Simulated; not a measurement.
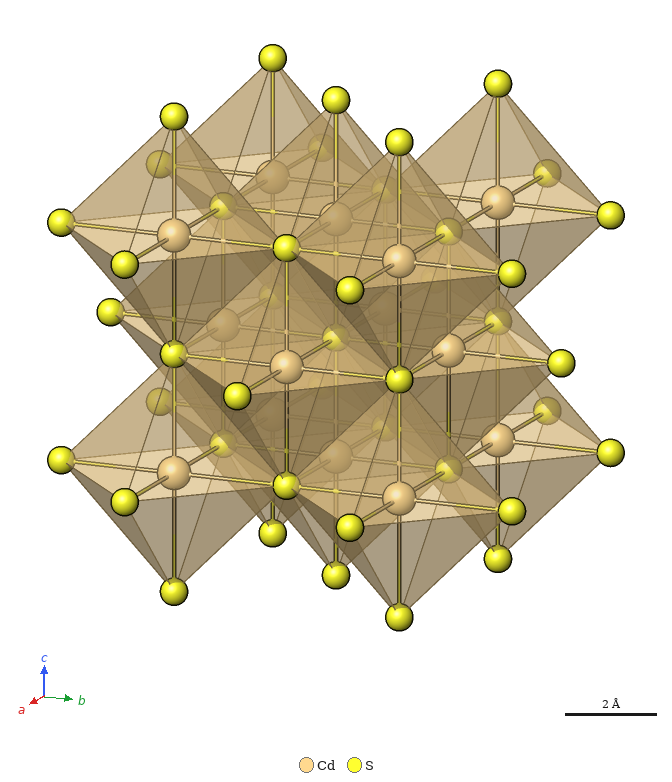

Fig. 1: The structure (polyhedral view of the cell 4 times as large as that of the calculation, set on its symmetry axes, seen slightly off an axis; polyhedra are completed across the faces of the cell).

# CdS: single-point calculation

The run: single-point calculation of CdS (Fm-3m, 2 atoms in the cell). Method and program: DFT, HSE06, plane waves, PAW, no spin polarisation (unnamed code).

The structure was built on a prototype by a generator. The geometry comes from this level: r2SCAN.

The input:
```yaml
crystal:
  lattice:
    - [0.0, 2.7267765442, 2.7267765442]
    - [2.7267765442, 0.0, 2.7267765442]
    - [2.7267765442, 2.7267765442, 0.0]
  atoms:
    - { symbol: Cd, position: [0.0, 0.0, 0.0] }
    - { symbol: S, position: [0.5, 0.5, 0.5] }
kpoints:
  mp_grid: { grid: [4, 4, 4] }
  band_path:
    path:
      - [0.0, 0.0, 0.0]
      - [0.5, 0.0, 0.5]
      - [0.625, 0.25, 0.625]
      - [0.375, 0.375, 0.75]
      - [0.5, 0.5, 0.5]
      - [0.5, 0.25, 0.75]
      - [0.0, 0.0, 0.5]
      - [0.0, 0.5, 0.5]
    npoints: 1
hamiltonian:
  xc: hse06
scf:
  occupations: { method: fixed }
  n_extra_bands: 4
output:
  forces: true
  stress: true
  eigenvalues: true
```

Run as:
```bash
dft run input.yaml --threads 4 --pin off --max-ram 5529MiB --backend cpu --events-out ev --progress --plain --runs-dir out
```

Log:
```
Warning: output.stress: scf.convergence.dr2_threshold = 1e-7 eV (the SCF's general default) is looser than the 2e-10 eV advised for a printed stress (1e-10 eV for each atom of the cell: 2). What an SCF threshold leaves in a stress goes as its square root, and in the free energy as the threshold itself, and one threshold admits the most on a small cell: of the crystals measured, under no hybrid functional and no lock of the moments, on runs that ended without the residual-converged pass, on stresses that held no estimate of that error, the worst erred by over 100 MPa in a component at 1e-7 eV an atom and by under 5 at 1e-10. Set scf.convergence.dr2_threshold to 2e-10 eV or tighter. The threshold is an SCF's pass mark: one that does not reach it within its budget of iterations ends unconverged, or closes short of it on a stop that the run arms, and scf.convergence.dr2_threshold's page says what that costs each kind of run
Warning: output.stress: scf.exx.energy_threshold = 1e-6 eV is looser than the 2e-8 eV advised for a stress under a hybrid functional (1e-8 eV for each atom of the cell: 2). Every SCF of the exchange loop can meet its threshold on dr2 while the loop round them stops early: no threshold on dr2 bounds what that leaves in the stress. Set scf.exx.energy_threshold to 2e-8 eV or tighter. The threshold is the loop's pass mark: a loop that does not reach it within its budget of cycles ends unconverged, and scf.exx.energy_threshold's page has the law
scf.n_extra_bands = 4 over 13 filled bands (N_el = 26.0): the run solves 17 bands
Engine: dft, aarch64-unknown-linux-gnu
Pseudopotentials: kind: paw
Pseudopotential: Cd, paw, valence charge 20, recommended cutoff 420 eV (normal), Cd.paw
Pseudopotential: S, paw, valence charge 6, recommended cutoff 420 eV (normal), S.paw
Functional definition: HSE06
  parameter a = 0.25
  parameter omega = 0.11/bohr
  exchange = pbe_x - a*pbe_x_sr(omega) + a*exact_x_sr(omega)
  correlation = pbe_c
davidson cushion auto → on  (no smearing: the cushion is to keep the highest requested band from converging to the state above it; pin scf.eigensolver.cushion to override)
Crystal: 2 atoms, lattice volume = 40.549 Å³
Basis set: ecut = 420 eV, 821 PW (Γ), exchange–correlation on 54×54×54 points (8 copies of the dense FFT grid, shifted against one another)
Bands: 17, of which v1, the nominal top of the filled ones, is band 13 counted from 1 (12 counted from 0)
Symmetry: 48 space group operations
Space group: Fm-3m (ITA 225), of the structure as read, at distance tolerance 3.4e-5 Å
k-points: 8 of 64
Non-local potential: Cd, projectors of the file, l = 0: 3, l = 1: 2, l = 2: 2, l = 3: 1
Non-local potential: S, projectors of the file, l = 0: 2, l = 1: 2, l = 2: 2
PAW form: soft (Blöchl's): semilocal exchange-correlation on the pseudo side does not see the compensation charge
PAW frozen core: Cd, regenerated for the run's functional, and the local potential with it (the file was generated under x = pbe(κ = 0.804, μ = 0.2195149727645171), c = pbe(β = 0.06672455060314922))
PAW frozen core: S, regenerated for the run's functional, and the local potential with it (the file was generated under x = pbe(κ = 0.804, μ = 0.2195149727645171), c = pbe(β = 0.06672455060314922))
PAW one-centre angular grid: Cd, 590 points (default); XC on 64 Gauss nodes
PAW one-centre angular grid: S, 110 points (default); XC on 64 Gauss nodes
Initial density: superposition of atomic densities (neutral atoms: chi_scale 0, normalization atom), corrected by the library's trained network
Initial wavefunctions: pseudopotential atomic-orbital guess
Functional: x = pbe(κ = 0.804, μ = 0.2195149727645171), c = pbe(β = 0.06672455060314922), warm-up for x = pbe(κ = 0.804, μ = 0.2195149727645171) + 0.25 (exact − pbe) at short range (hse, ω = 0.20786987370883472 Å⁻¹), c = pbe(β = 0.06672455060314922); HSE06 as pw.x's `hse` composes it (authors' and Libxc's form: `xc: wpbeh`)
SCF iter   1: F=—  HF=-9157.472950 eV  |F-HF|=—  |Δ(HF+E_count)|=         —  Δρ=2.69e-3  dr2=5.22e-3  ethr=1.77e-3  ⟨swp⟩=7.9  Hψ=616  notcnv=0
preconditioner: auto → none  [insulator: Δε(μ)=0.266 eV  Ē_g=12.506 eV  n_scr=14 (ndim 8)  ℏωp=24.7 eV  f_vac=0.004]
iter 2 solved again at ethr=1.91e-6 eV; its pass at ethr=2.01e-5 eV (dr2=4.96e-4 eV) is discarded
SCF iter   2: F=—  HF=-9157.471711 eV  |F-HF|=—  |Δ(HF+E_count)|=   1.24e-3  Δρ=1.24e-3  dr2=4.89e-4  ethr=1.91e-6  ⟨swp⟩=2.0  Hψ=700  notcnv=0
SCF iter   3: F=—  HF=-9157.471607 eV  |F-HF|=—  |Δ(HF+E_count)|=   1.04e-4  Δρ=4.49e-4  dr2=4.83e-5  ethr=1.88e-6  ⟨swp⟩=3.0  Hψ=362  notcnv=0
SCF iter   4: F=—  HF=-9157.471627 eV  |F-HF|=—  |Δ(HF+E_count)|=   1.99e-5  Δρ=1.35e-4  dr2=4.72e-6  ethr=1.86e-7  ⟨swp⟩=3.0  Hψ=339  notcnv=0
SCF iter   5: F=-9157.471628 eV  HF=-9157.471628 eV  |F-HF|=5.16e-9  |Δ(HF+E_count)|=   1.15e-6  Δρ=1.67e-5  dr2=4.16e-8  ethr=1.81e-8  ⟨swp⟩=3.0  Hψ=364  notcnv=0
SCF 1 converged in 5 iterations: F = -9157.471628 eV  dr2 = 4.16e-8
  greatest PAW one-centre occupation: 1.000 electrons in one spin orbital (limit 2), on the Cd atom at site 0 (counted from 0), in its partial waves of l = 0
Initial density: handed on by an earlier stage of this run
Initial wavefunctions: those handed on with the density
Functional: x = pbe(κ = 0.804, μ = 0.2195149727645171) + 0.25 (exact − pbe) at short range (hse, ω = 0.20786987370883472 Å⁻¹), c = pbe(β = 0.06672455060314922); HSE06 as pw.x's `hse` composes it (authors' and Libxc's form: `xc: wpbeh`)
Exchange kernel: α = 0.2500, screened, ω = 0.2079 Å⁻¹, Wigner–Seitz truncation, v(0) = 1021.2039 eV·Å³, q-mesh 4×4×4, nearest image of the exchange supercell L = 15.42 Å, pair-density grid 15×15×15, without the augmentation charges, whose exchange is taken in its separable form by FFT convolution over the k-point mesh (sized by the pseudopotential files, 24×24×24 at the most), smooth part of the exact exchange by density-matrix convolution
Frozen-core exchange: fock
iter 1 solved again at ethr=5.67e-5 eV; its pass at ethr=1.00e-1 eV (dr2=1.47e-2 eV) is discarded
SCF iter   1: F=—  HF=-9161.861683 eV  |F-HF|=—  |Δ(HF+E_count)|=         —  Δρ=7.43e-3  dr2=1.55e-2  ethr=5.67e-5  ⟨swp⟩=4.0  Hψ=695  notcnv=0
preconditioner: auto → none  [insulator: Δε(μ)=1.164 eV  Ē_g=14.602 eV  n_scr=14 (ndim 8)  ℏωp=24.7 eV  f_vac=0.004]
SCF iter   2: F=—  HF=-9161.857924 eV  |F-HF|=—  |Δ(HF+E_count)|=   3.76e-3  Δρ=2.71e-3  dr2=2.18e-3  ethr=5.41e-5  ⟨swp⟩=3.0  Hψ=344  notcnv=0
SCF iter   3: F=—  HF=-9161.865579 eV  |F-HF|=—  |Δ(HF+E_count)|=   7.66e-3  Δρ=1.83e-3  dr2=8.63e-4  ethr=4.67e-6  ⟨swp⟩=3.9  Hψ=421  notcnv=0
SCF iter   4: F=—  HF=-9161.865406 eV  |F-HF|=—  |Δ(HF+E_count)|=   1.73e-4  Δρ=4.24e-4  dr2=5.59e-5  ethr=3.13e-6  ⟨swp⟩=2.0  Hψ=304  notcnv=0
SCF iter   5: F=—  HF=-9161.865525 eV  |F-HF|=—  |Δ(HF+E_count)|=   1.19e-4  Δρ=1.62e-4  dr2=9.16e-6  ethr=1.63e-7  ⟨swp⟩=3.0  Hψ=357  notcnv=0
SCF iter   6: F=-9161.865523 eV  HF=-9161.865523 eV  |F-HF|=1.69e-7  |Δ(HF+E_count)|=   1.92e-6  Δρ=2.94e-5  dr2=1.06e-6  ethr=3.18e-8  ⟨swp⟩=3.0  Hψ=372  notcnv=0
SCF 2 stopped early in 6 iterations: F = -9161.865523 eV  dr2 = 1.06e-6
  greatest PAW one-centre occupation: 1.001 electrons in one spin orbital (limit 2), on the Cd atom at site 0 (counted from 0), in its partial waves of l = 1
hybrid outer 1: dexx = +9.069e-3 eV, tail = 2.71e-5 eV
Exchange kernel: α = 0.2500, screened, ω = 0.2079 Å⁻¹, Wigner–Seitz truncation, v(0) = 1021.2039 eV·Å³, q-mesh 4×4×4, nearest image of the exchange supercell L = 15.42 Å, pair-density grid 15×15×15, without the augmentation charges, whose exchange is taken in its separable form by FFT convolution over the k-point mesh (sized by the pseudopotential files, 24×24×24 at the most), smooth part of the exact exchange by density-matrix convolution
Frozen-core exchange: fock
SCF iter   1: F=—  HF=-9161.865559 eV  |F-HF|=—  |Δ(HF+E_count)|=         —  Δρ=5.21e-5  dr2=2.49e-7  ethr=5.20e-7  ⟨swp⟩=3.0  Hψ=330  notcnv=0
preconditioner: auto → none  [insulator: Δε(μ)=1.235 eV  Ē_g=14.561 eV  n_scr=14 (ndim 8)  ℏωp=24.7 eV  f_vac=0.004]
SCF iter   2: F=—  HF=-9161.865559 eV  |F-HF|=—  |Δ(HF+E_count)|=   2.44e-8  Δρ=1.62e-5  dr2=4.74e-8  ethr=9.05e-10  ⟨swp⟩=3.9  Hψ=440  notcnv=0
SCF iter   3: F=-9161.865558 eV  HF=-9161.865558 eV  |F-HF|=7.28e-12  |Δ(HF+E_count)|=   6.19e-9  Δρ=2.70e-6  dr2=1.13e-8  ethr=1.31e-10  ⟨swp⟩=3.0  Hψ=329  notcnv=0
SCF 3 converged in 3 iterations: F = -9161.865558 eV  dr2 = 1.13e-8
  Residual-converged pass: ⟨swp⟩=3.0  Hψ=314  notcnv=0  max |occ|·‖R‖ = 2.3e-6 eV (tolerance 2.4e-6 eV)  dr2=1.13e-8  dr2_onsite=2.82e-10  max |Δocc| = 0.0e0
```

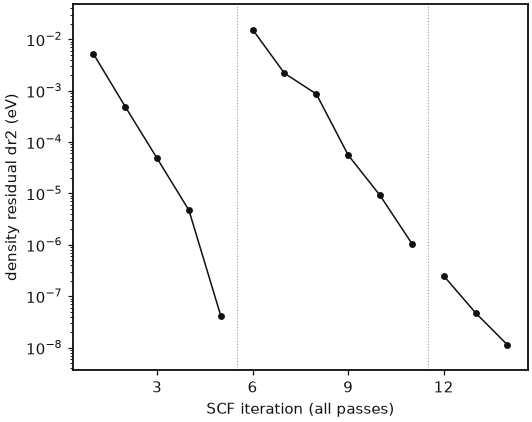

Fig. 2: Convergence of the self-consistent field: density residual dr2 against the SCF iteration. The run starts with a semilocal functional; after that each stretch between dotted lines is one SCF of the hybrid functional between two exact rebuilds of the exchange operator by the outer loop. Early passes are stopped at a loose threshold. The passes take 5, 6 and 3 iterations.

```
hybrid outer 2: dexx = +1.996e-7 eV, tail = 4.51e-8 eV, Δε = 3.30e-3 eV (about 1.63e-4 eV left of the loop's levels)
NSCF: frozen V_eff on 8 k-points
hybrid SCF converged: 2 outer / 9 inner (+5 warm-up), last move |dexx| = 2.00e-7 eV, tail = 4.51e-8 eV
Stability not checked: this state was not tested for a lower state beside it, because the functional holds exact exchange (a hybrid, or Hartree-Fock), whose exchange loop this test does not read (fock_operator; see scf.lower_state_search)
Free energy (F): -9161.865559 eV
Frozen-core exchange: fock
Harris-Foulkes:  -9161.865559 eV  (|F-HF|=7.28e-12)
Internal energy: -9161.865559 eV  (E = F + TS)
E sigma→0 (E₀):  -9161.865559 eV
Fermi energy:    9.251982 eV
--- Per-component energies (eV) ---
  E_band       = -500.610336
  E_kinetic    = 612.689498
  E_local      = -3527.221912  (includes V_loc(G=0)·N_el)
  E_nonlocal   = 63.950043
  E_hartree    = 1637.720480
  E_xc         = -218.866921
  E_vxc        = -245.542289  (∫ρ·V_xc dr)
  E_exx        = -99.700394  (= α·E_x^exact, valence–valence)
  E_paw        = -4645.364314  (= ΣΔE_a)
  E_vpaw       = -480.526893  (= ΣTr[D̂ρ^β])
  E_aug_tail   = 0.000015  (compensation charges beyond the density's cutoff)
  E_ewald      = -2984.376695
  E_core_change = -0.695354  (= ΣΔE_core)
  E_smearing   = -0.000000  (= −TS)
  E_closure    = -0.000004  (closes the sum)
  Σ components = -9161.865559   (vs F -9161.865559, Δ=0.00e0)
--- Forces (eV/Å), atoms counted from 1 ---
  atom   1  Cd     0.00000000    -0.00000000    -0.00000000
  atom   2  S      0.00000000    -0.00000000    -0.00000000
  max |Σ_I F_I| component: 1.17e-29 eV/Å
--- Stress (GPa, compression-positive) ---
        0.362378       0.000000      -0.000000
        0.000000       0.362378       0.000000
       -0.000000       0.000000       0.362378
  P = ⅓ Tr σ = 0.3624 GPa (3.624 kbar)
--- Band table (eV; the first three rows and the last of 8) ---
  k-point 0: bands = ["-97.4645", "-57.2072", "-57.2072", "-57.2072", "-4.8404", "0.3258", "0.3258", "0.3546", "0.3546", "0.3546", "8.4728", "8.4728", "8.4728", "11.2617", "19.5839", "19.5839", "19.5839"]
  k-point 1: bands = ["-97.4645", "-57.2080", "-57.2073", "-57.2073", "-4.2909", "0.1706", "0.1706", "0.2915", "0.4527", "0.4527", "5.6751", "8.8373", "8.8373", "13.6735", "17.3124", "17.8963", "17.8963"]
  k-point 2: bands = ["-97.4645", "-57.2088", "-57.2074", "-57.2074", "-3.5721", "0.0205", "0.0205", "0.1334", "0.5569", "0.5569", "3.9544", "9.2520", "9.2520", "13.6764", "16.2368", "16.2368", "17.7359"]
  k-point 7: bands = ["-97.4644", "-57.2080", "-57.2080", "-57.2076", "-3.7159", "0.1879", "0.3639", "0.3639", "0.6265", "1.2180", "5.7446", "5.7446", "6.3162", "13.7738", "17.2122", "18.0268", "18.0268"]
```

File bands.tsv:
```
# k_distance	band_0	band_1	band_2	band_3	band_4	band_5	band_6	band_7	band_8	band_9	band_10	band_11	band_12	band_13	band_14	band_15	band_16
# fermi_ev = 9.251982
# lock_threshold_ev = 1e-6
# [0, 0, 0] at k_distance = 0.000000
# [0.5, 0, 0.5] at k_distance = 1.152127
# [0.625, 0.25, 0.625] at k_distance = 1.559465
# [0.375, 0.375, 0.75] at k_distance = 2.264996
# [0.5, 0.5, 0.5] at k_distance = 2.970527
# [0.5, 0.25, 0.75] at k_distance = 3.785204
# [0, 0, 0.5] at k_distance = 4.599880
# [0, 0.5, 0.5] at k_distance = 5.597652
# levels_relative_to = fermi_ev
# free_energy_ev = -9161.865559
# largest_residual_norms_ev = 1.853e-4 2.319e-4 2.953e-4 4.083e-4 2.759e-4 2.051e-3 2.146e-3 1.278e-3 1.648e-3 1.650e-3 3.674e-4 3.584e-4 4.458e-4 7.629e-4 8.197e-4 6.810e-4 1.142e-3
0.000000	-106.716519	-66.459228	-66.459228	-66.459228	-14.092365	-8.926211	-8.926211	-8.897428	-8.897428	-8.897428	-0.779170	-0.779170	-0.779170	2.009728	10.331904	10.331904	10.331904
1.152127	-106.716403	-66.460423	-66.459608	-66.459608	-13.146139	-9.052363	-8.817957	-8.625613	-8.625613	-7.816566	-4.637285	-2.315162	-2.315162	1.235144	6.914764	11.333676	12.875491
1.559465	-106.716389	-66.460226	-66.459931	-66.459507	-12.989802	-9.000545	-8.997905	-8.759689	-8.659712	-8.138519	-3.987133	-3.740576	-1.512395	3.133404	7.667726	9.942328	10.207027
2.264996	-106.716389	-66.460226	-66.459931	-66.459507	-12.989802	-9.000545	-8.997905	-8.759689	-8.659712	-8.138519	-3.987133	-3.740576	-1.512395	3.133404	7.667726	9.942328	10.207027
2.970527	-106.716432	-66.460774	-66.459353	-66.459353	-12.824052	-9.231456	-9.231456	-9.118562	-8.695076	-8.695076	-5.297536	0.000000	0.000000	4.424410	6.984775	6.984775	8.483892
3.785204	-106.716358	-66.460022	-66.460022	-66.459600	-12.967932	-9.064052	-8.888034	-8.888034	-8.625460	-8.033961	-3.507335	-3.507335	-2.935743	4.521850	7.960172	8.774784	8.774784
4.599880	-106.716432	-66.460774	-66.459353	-66.459353	-12.824052	-9.231456	-9.231456	-9.118562	-8.695076	-8.695076	-5.297536	0.000000	0.000000	4.424410	6.984775	6.984775	8.483892
5.597652	-106.716403	-66.460423	-66.459608	-66.459608	-13.146139	-9.052363	-8.817957	-8.625613	-8.625613	-7.816566	-4.637285	-2.315162	-2.315162	1.235144	6.914764	11.333676	12.875491
```

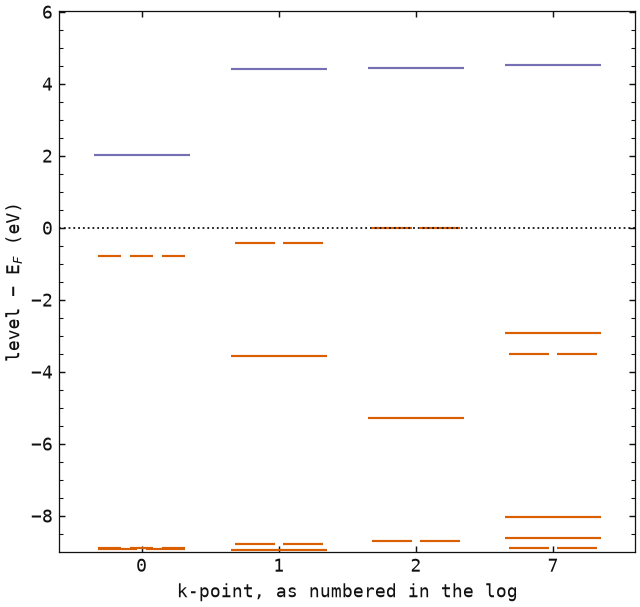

Fig. 3: Kohn–Sham levels near the Fermi level (dotted) at the few k-points that the log prints; levels within 0.02 eV of each other stand side by side. Among these points the highest filled and lowest empty levels are 2.01 eV apart; the gap on the full mesh, 1.24 eV, has an edge at a point that isn't printed.

Summary:

| quantity | value |
| --- | --- |
| outcome | converged |
| space group (tolerance 0.01 Å) | Fm-3m (225) |
| electrons treated | 26 |
| free energy | −9161.8656 eV |
| Fermi energy | 9.252 eV |
| gap on the k-point mesh | 1.24 eV |
| pressure | 0.36 GPa |
| largest force (length of the vector) | under 0.001 eV/Å |
| hardware | 4 threads of Arm Neoverse V2, 24 GiB of memory available, shared host |
| wall time | 6.1 s (CPU time 20 s) |
| peak memory | 0.55 GiB |

Remarks:

The program warns: the exchange loop's threshold is looser than advised for the stress; the SCF threshold is looser than advised for the printed stress.
